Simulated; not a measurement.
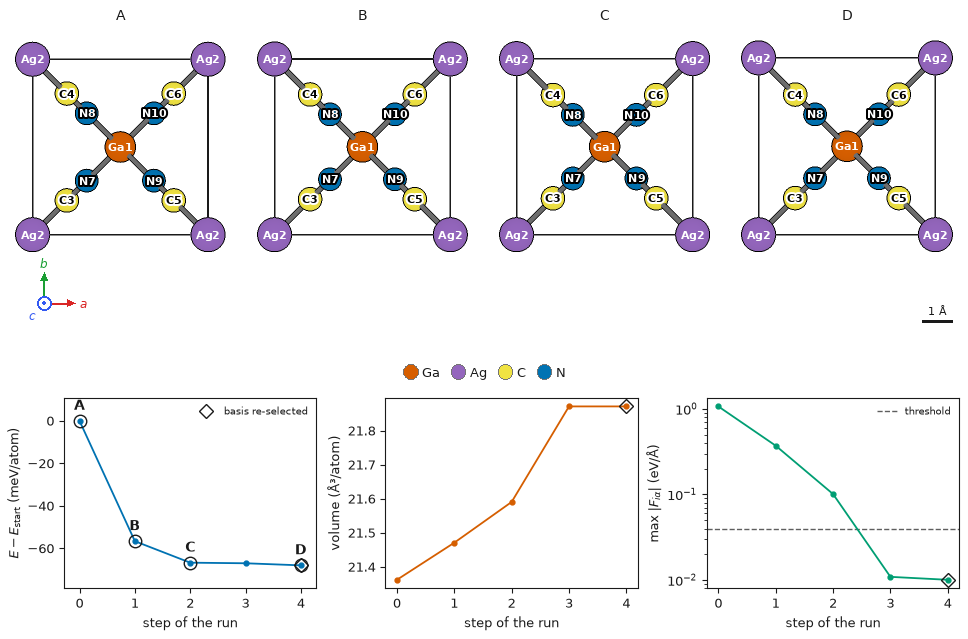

Frames of a relaxation of a crystal of GaAgC$_{4}$N$_{4}$ (a generated structure, set up in P-43m) (coarse preliminary run), marked on the history of the run. The picture is a ball-and-stick view of the cell of the calculation, seen along the c axis.

Theory: DFT PBE, scalar-relativistic, plane waves, PAW. (plane-wave cutoff 420 eV; k-point mesh 4 × 4 × 4; occupations gaussian; smearing width 0.1 eV; no spin polarisation; cell and atoms relaxed; force threshold 0.04 eV/Å; at most 70 steps)

> What happens along the run?

The largest moves relative to the cell, 0.12 Å, are those of C3, C4, C5 and C6. C3 goes along [1 1 1]. By element the largest moves are C 0.12 Å, N 0.12 Å. Ag and Ga stay in place. Cell: a = b = c 5.978 → 6.025 Å (+0.8 %). Volume +2.4 %. Near-neighbour distances that change, for instance: Ag2–C3 2.022 → 2.162 Å, Ga1–N7 1.985 → 1.884 Å, Ga1–N10 1.985 → 1.884 Å. The space group stays P-43m (No. 215). The energy falls by 68.0 meV per atom in 3 accepted moves (4 points after the start). Largest force component: 1.1 eV/Å at the start, 0.01 eV/Å at the end. The pressure goes from 0.32 to 0.17 GPa. The SCF was repeated once at an unchanged geometry on a basis and grid sized afresh for the cell, which shifted the energy by 1.0 meV per atom at most. The run took 45 s on 1 thread of Intel(R) Xeon(R) Platinum 8175M CPU @ 2.50GHz (Skylake/Cascade Lake) (shared host), peak memory 0.52 GiB. Energy changes below include the shifts from bases selected anew. From step 0 to 1: C and N atoms move most (0.07 Å), volume +0.5 %, energy −56.6 meV per atom. From step 1 to 2: C atoms move most (0.05 Å), volume +0.6 %, energy −10.1 meV per atom. From step 2 to 4: volume +1.3 %, energy −1.3 meV per atom.

| step | E − E(0), meV/atom | largest force component, eV/Å | pressure, GPa | volume, Å³/atom | note |
| --- | --- | --- | --- | --- | --- |
| 0 | 0.00 | 1.0701 | 0.32 | 21.362 |  |
| 1 | -56.61 | 0.3719 | -0.01 | 21.471 |  |
| 2 | -66.72 | 0.1011 | 0.59 | 21.591 |  |
| 3 | -66.99 | 0.0109 | 0.11 | 21.871 |  |
| 4 | -67.97 | 0.0101 | 0.17 | 21.871 | same geometry, new basis |
